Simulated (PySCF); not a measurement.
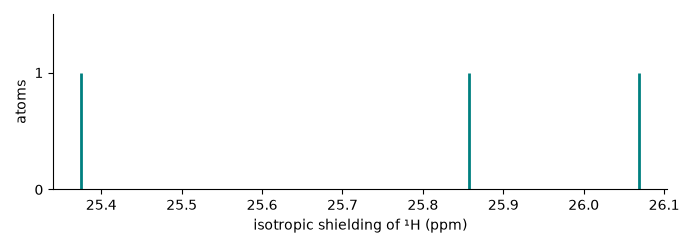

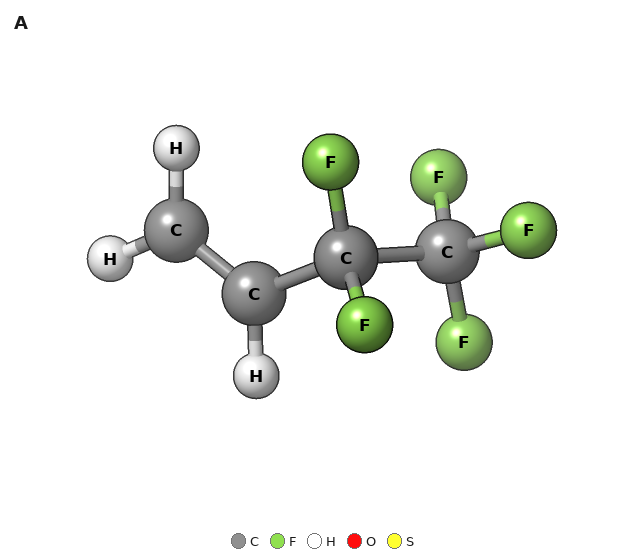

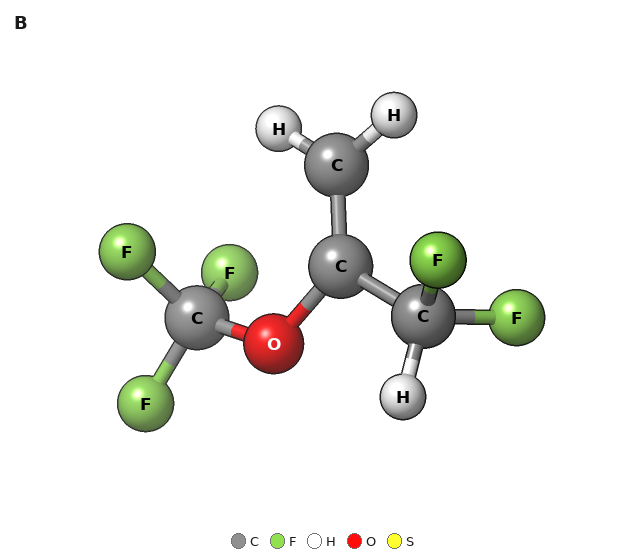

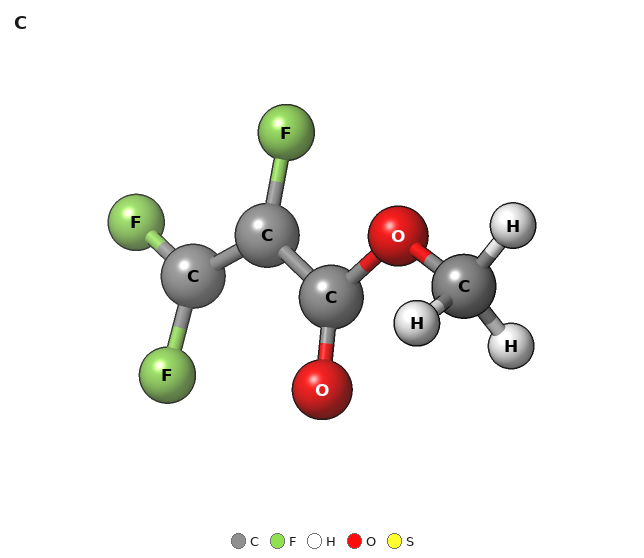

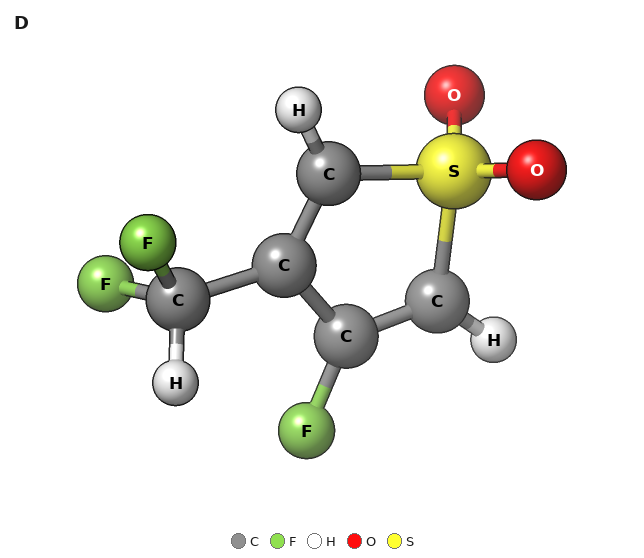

The sticks are computed shieldings of one of the molecules, for one fixed geometry (GFN2-xTB) with near-equal lines merged to their mean. Low shielding means a high chemical shift. Method: GIAO PBE0/pcSseg-1 NMR shielding, non-relativistic, gas phase (PySCF 2.14.0).

### Match the spectrum to a structure.

B, `C=C(OC(F)(F)F)C(F)F`. Its 3 H atoms give lines at 25.37, 25.86, 26.07 ppm.

Time and hardware: 4 timed runs behind this (PBE0/pcSseg-1 NMR shielding; inputs of 12 to 14 atoms) needed 16 to 38 s of wall time each, on one thread (processor not recorded).
